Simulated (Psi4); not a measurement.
## Single-point calculation, with input and output: GaNH2F2 (part 1 of 2)

GaNH2F2, computed with r2SCAN/def2-SVP, UKS, dispersion D4 (Psi4 1.11).

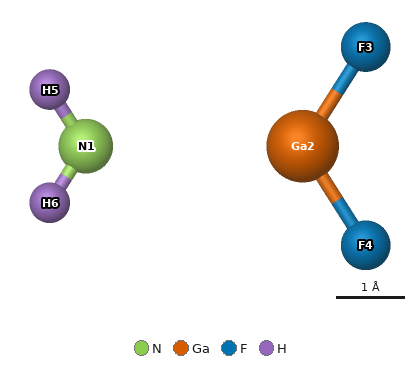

Fig. 1: The structure (ball-and-stick view, seen on its broad side; atoms are numbered from 1 in the order of the input). Sticks mark near contacts. Bond lengths as drawn: F–Ga 1.74 Å and H–N 1.01 Å.

## Input file (calc.inp)
```
memory 1600 mb

molecule molecule1 {
  0 1
  N
  Ga 1 R2
  F 2 R3 1 A3
  F 2 R4 3 A4 1 D4
  H 1 R5 2 A5 4 D5
  H 1 R6 5 A6 2 D6

  R2 = 3.2217
  R3 = 1.739204
  A3 = 122.41444
  R4 = 1.739113
  A4 = 115.10242
  D4 = 176.63546
  R5 = 1.005675
  A5 = 121.04119
  D5 = 168.42841
  R6 = 1.005617
  A6 = 112.82666
  D6 = 154.93743
  symmetry c1
}

set globals {
  reference uks
  guess_mix true
}

set reference uhf
set stability_analysis follow
set max_attempts 5
energy('scf/def2-SVP')
set reference uks
set stability_analysis none
set guess read
set guess_mix false

energy_value, wavefunction = energy('r2scan-d4/def2-SVP', return_wfn=True)
```

Machine: 1 thread of AMD EPYC 7571, 32 GiB of memory available, shared host.

Launch command:
```bash
psi4 -i calc.inp -o calc.out -n 1
```

## Log
```
Psi4 1.11 release

   => Loading Basis Set <=

    Name: DEF2-SVP
    Role: ORBITAL
    Keyword: BASIS

         ---------------------------------------------------------
                                   SCF
                              UHF Reference
                        1 Threads,   1525 MiB Core
         ---------------------------------------------------------

  ==> Geometry <==

    Molecular point group: c1
    Full point group: C1

    Geometry (in Angstrom), charge = 0, multiplicity = 1:

       Center              X                  Y                   Z               Mass
    ------------   -----------------  -----------------  -----------------  -----------------
         N            0.010973763226     0.000314178118    -3.081472739658    14.003074004430
         GA           0.010973763226     0.000314178118     0.140227260342    68.925573500000
         F            0.010973763226    -1.467909414938     1.072509424930    18.998403162730
         F           -0.081452223753     1.465887021691     1.071928770420    18.998403162730
         H            0.236603450597    -0.831279302647    -3.600053237316     1.007825032230
         H            0.189005014432     0.843551150880    -3.599663662052     1.007825032230

  Running in c1 symmetry.

  Rotational constants: A =      0.20225  B =      0.08252  C =      0.05865 [cm^-1]
  Rotational constants: A =   6063.29396  B =   2474.02885  C =   1758.22527 [MHz]
  Nuclear repulsion =  255.239229418938152

  Charge       = 0
  Multiplicity = 1
  Electrons    = 58
  Nalpha       = 29
  Nbeta        = 29

  ==> Algorithm <==

  SCF Algorithm Type is DF.
  DIIS enabled.
  MOM disabled.
  Fractional occupation disabled.
  Guess Type is SAD.
  Energy threshold   = 1.00e-06
  Density threshold  = 1.00e-06
  Integral threshold = 1.00e-12

  ==> Primary Basis <==

  Basis Set: DEF2-SVP
    Blend: DEF2-SVP
    Number of shells: 36
    Number of basis functions: 84
    Number of Cartesian functions: 90
    Spherical Harmonics?: true
    Max angular momentum: 2

   => Loading Basis Set <=

    Name: (DEF2-SVP AUX)
    Role: JKFIT
    Keyword: DF_BASIS_SCF

  ==> Integral Setup <==

  DFHelper Memory: AOs need 0.028 GiB; user supplied 1.118 GiB.
  SCF_SUBTYPE=INCORE selected. In-core MEM_DF algorithm will be used.
  Using in-core AOs.

  ==> MemDFJK: Density-Fitted J/K Matrices <==

    J tasked:                   Yes
    K tasked:                   Yes
    wK tasked:                   No
    Memory [MiB]:              1144
    Algorithm:                 Core
    Schwarz Cutoff:           1E-12
    Mask sparsity (%):      12.7834
    Fitting Condition:        1E-10

   => Auxiliary Basis Set <=

  Basis Set: (DEF2-SVP AUX)
    Blend: DEF2-UNIVERSAL-JKFIT
    Number of shells: 147
    Number of basis functions: 533
    Number of Cartesian functions: 690
    Spherical Harmonics?: true
    Max angular momentum: 5

  Minimum eigenvalue in the overlap matrix is 3.7786932425E-02.
  Reciprocal condition number of the overlap matrix is 9.6955680146E-03.
    Using symmetric orthogonalization.

  ==> Pre-Iterations <==

  SCF Guess: Superposition of Atomic Densities via on-the-fly atomic UHF (no occupation information).

   -------------------------
    Irrep   Nso     Nmo
   -------------------------
     A         84      84
   -------------------------
    Total      84      84
   -------------------------

  ==> Iterations <==

                           Total Energy        Delta E     RMS |[F,P]|

   @DF-UHF iter SAD: -2171.73328211597573   -2.17173e+03   0.00000e+00
  Mixing beta HOMO/LUMO orbitals (29,30)
   @DF-UHF iter   1: -2175.71729152893977   -3.98401e+00   2.63296e-02 DIIS/ADIIS
   @DF-UHF iter   2: -2173.70317350930964    2.01412e+00   4.33639e-02 DIIS/ADIIS
   @DF-UHF iter   3: -2170.64878678646846    3.05439e+00   3.81996e-02 DIIS/ADIIS
   @DF-UHF iter   4: -2176.64795625073702   -5.99917e+00   1.24307e-02 DIIS/ADIIS
   @DF-UHF iter   5: -2176.97192719300347   -3.23971e-01   7.07752e-03 DIIS/ADIIS
   @DF-UHF iter   6: -2177.17300786725536   -2.01081e-01   8.28548e-04 DIIS/ADIIS
   @DF-UHF iter   7: -2177.17923079612046   -6.22293e-03   3.78122e-04 DIIS/ADIIS
   @DF-UHF iter   8: -2177.18052394458573   -1.29315e-03   2.33057e-04 DIIS/ADIIS
   @DF-UHF iter   9: -2177.18164875209959   -1.12481e-03   1.42854e-04 DIIS/ADIIS
   @DF-UHF iter  10: -2177.18249772744048   -8.48975e-04   8.20419e-05 DIIS
   @DF-UHF iter  11: -2177.18294690709672   -4.49180e-04   6.25530e-05 DIIS
   @DF-UHF iter  12: -2177.18306215817120   -1.15251e-04   4.70344e-05 DIIS
   @DF-UHF iter  13: -2177.18312771021738   -6.55520e-05   2.59449e-05 DIIS
   @DF-UHF iter  14: -2177.18312828292665   -5.72709e-07   2.62841e-05 DIIS
   @DF-UHF iter  15: -2177.18312120456267    7.07836e-06   8.35898e-06 DIIS
   @DF-UHF iter  16: -2177.18312331712650   -2.11256e-06   4.55181e-06 DIIS
   @DF-UHF iter  17: -2177.18312351775285   -2.00626e-07   1.49519e-06 DIIS
   @DF-UHF iter  18: -2177.18312353980400   -2.20512e-08   5.20944e-07 DIIS
  Energy and wave function converged.

    Negative totally symmetric eigenvalue detected: -0.222574
    Wavefunction unstable!
    Lowest UHF->UHF stability eigenvalues:
       A -0.222574

    Rotating orbitals by 0.5 * pi / 2 radians along unstable eigenvector.
    Running SCF again with the rotated orbitals.
   @DF-UHF iter  19: -2177.12808646709618   -2.17713e+03   3.11930e-03 DIIS/ADIIS
   @DF-UHF iter  20: -2177.25948354403681   -1.31397e-01   1.25722e-03 DIIS/ADIIS
   @DF-UHF iter  21: -2177.27916800163439   -1.96845e-02   6.35569e-04 DIIS/ADIIS
   @DF-UHF iter  22: -2177.28282522522159   -3.65722e-03   3.13021e-04 DIIS/ADIIS
   @DF-UHF iter  23: -2177.28466481248006   -1.83959e-03   2.53893e-04 DIIS/ADIIS
   @DF-UHF iter  24: -2177.28646834835536   -1.80354e-03   2.17334e-04 DIIS/ADIIS
   @DF-UHF iter  25: -2177.28959900453356   -3.13066e-03   1.43563e-04 DIIS/ADIIS
   @DF-UHF iter  26: -2177.29101665930284   -1.41765e-03   9.19798e-05 DIIS
   @DF-UHF iter  27: -2177.29126534047873   -2.48681e-04   5.87907e-05 DIIS
   @DF-UHF iter  28: -2177.29147291411118   -2.07574e-04   2.54830e-05 DIIS
   @DF-UHF iter  29: -2177.29148930482461   -1.63907e-05   5.85474e-06 DIIS
   @DF-UHF iter  30: -2177.29149002847998   -7.23655e-07   2.42107e-06 DIIS
   @DF-UHF iter  31: -2177.29149007822070   -4.97407e-08   1.30860e-06 DIIS
   @DF-UHF iter  32: -2177.29149009930643   -2.10857e-08   7.94297e-07 DIIS
    Wavefunction stable under totally symmetric rotations.
    Lowest totally symmetric eigenvalue: 0.057767
    Lowest UHF->UHF stability eigenvalues:
       A 0.057767

    Stability analysis over.

  ==> Post-Iterations <==

   @Spin Contamination Metric:   1.001298618E+00
   @S^2 Expected:                0.000000000E+00
   @S^2 Observed:                1.001298618E+00
   @S   Expected:                0.000000000E+00
   @S   Observed:                0.000000000E+00

    Orbital Energies [Eh]
    ---------------------

    Alpha Occupied:

       1A   -378.810180     2A    -48.177757     3A    -42.520995
       4A    -42.517965     5A    -42.516769     6A    -26.221615
       7A    -26.221591     8A    -15.614268     9A     -6.422718
      10A     -4.523307    11A     -4.520088    12A     -4.517056
      13A     -1.482810    14A     -1.478988    15A     -1.234059
      16A     -1.232007    17A     -1.230676    18A     -1.225111
      19A     -1.222094    20A     -1.174693    21A     -0.697597
      22A     -0.649104    23A     -0.597892    24A     -0.591960
      25A     -0.591529    26A     -0.582972    27A     -0.575693
      28A     -0.539264    29A     -0.515488

    Alpha Virtual:

      30A      0.020040    31A      0.098837    32A      0.156454
      33A      0.185213    34A      0.204454    35A      0.239844
      36A      0.318524    37A      0.435135    38A      0.501886
      39A      0.533164    40A      0.559997    41A      0.601416
      42A      0.608761    43A      0.713860    44A      0.730774
      45A      0.779306    46A      0.881091    47A      0.905913
      48A      0.994288    49A      1.064953    50A      1.117229
      51A      1.475649    52A      1.561294    53A      1.586757
      54A      1.607099    55A      1.622266    56A      1.630245
      57A      1.651273    58A      1.717172    59A      1.740754
      60A      1.903217    61A      2.042268    62A      2.112581
      63A      2.345601    64A      2.347172    65A      2.362508
      66A      2.368666    67A      2.369040    68A      2.429175
      69A      2.483200    70A      2.720303    71A      2.868893
      72A      3.019164    73A      3.461702    74A      3.504777
      75A      3.508863    76A      3.515138    77A      3.525116
      78A      3.526212    79A      3.553290    80A      3.569762
      81A      3.641963    82A      3.644211    83A      3.852965
      84A      4.038331

    Beta Occupied:

       1A   -378.813329     2A    -48.180614     3A    -42.521083
       4A    -42.519414     5A    -42.517973     6A    -26.226991
       7A    -26.226968     8A    -15.583565     9A     -6.431685
      10A     -4.527799    11A     -4.523867    12A     -4.520150
      13A     -1.498473    14A     -1.494283    15A     -1.235442
      16A     -1.235249    17A     -1.234791    18A     -1.230075
      19A     -1.223696    20A     -1.058172    21A     -0.680469
      22A     -0.675042    23A     -0.630643    24A     -0.606899
      25A     -0.601192    26A     -0.584544    27A     -0.581007
      28A     -0.490519    29A     -0.343203

    Beta Virtual:

      30A      0.049004    31A      0.116590    32A      0.153563
      33A      0.160260    34A      0.182471    35A      0.244769
      36A      0.282785    37A      0.401849    38A      0.458521
      39A      0.482344    40A      0.532767    41A      0.581429
      42A      0.598787    43A      0.682859    44A      0.725660
      45A      0.803277    46A      0.869605    47A      1.026800
      48A      1.054600    49A      1.081092    50A      1.147624
      51A      1.517470    52A      1.552777    53A      1.580584
      54A      1.603383    55A      1.614645    56A      1.627835
      57A      1.660265    58A      1.714221    59A      1.774524
      60A      1.899673    61A      2.027644    62A      2.097781
      63A      2.332916    64A      2.335268    65A      2.348834
      66A      2.358946    67A      2.437550    68A      2.439663
      69A      2.472103    70A      2.800690    71A      2.947913
      72A      3.044628    73A      3.492760    74A      3.498499
      75A      3.507832    76A      3.510220    77A      3.520149
      78A      3.523888    79A      3.548358    80A      3.560487
      81A      3.632377    82A      3.657366    83A      3.841677
      84A      4.028006

    Final Occupation by Irrep:
              A
    DOCC [    29 ]
    SOCC [     0 ]
    NA   [    29 ]
    NB   [    29 ]

  @DF-UHF Final Energy: -2177.29149009930643

   => Energetics <=

    Nuclear Repulsion Energy =            255.2392294189381516
    One-Electron Energy =               -3548.8579662432935038
    Two-Electron Energy =                1116.3272467250494628
    Total Energy =                      -2177.2914900993059746

  UHF NO Occupations:
  HONO-2 :   27  A 1.9988733
  HONO-1 :   28  A 1.9975891
  HONO-0 :   29  A 1.0990428
  LUNO+0 :   30  A 0.9009572
  LUNO+1 :   31  A 0.0024109
  LUNO+2 :   32  A 0.0011267
  LUNO+3 :   33  A 0.0007895

Computation Completed

Properties will be evaluated at   0.000000,   0.000000,   0.000000 [a0]

Properties computed using the SCF density matrix

 Multipole Moments:

 ------------------------------------------------------------------------------------
     Multipole            Electronic (a.u.)      Nuclear  (a.u.)        Total (a.u.)
 ------------------------------------------------------------------------------------

 L = 1.  Multiply by 2.5417464519 to convert [e a0] to [Debye]
 Dipole X            :         -0.1386822            0.3936400            0.2549578
 Dipole Y            :         -0.0039742            0.0113555            0.0073813
 Dipole Z            :          7.4824645           -9.6811373           -2.1986728
 Magnitude           :                                                    2.2134182

 ------------------------------------------------------------------------------------

	total time  =         12 seconds =       0.20 minutes

   => Loading Basis Set <=
```

Time and hardware: the Psi4 run behind this (6 atoms in its input) took 38 s of wall time on one thread of AMD EPYC 7571. The machine was shared with other jobs.
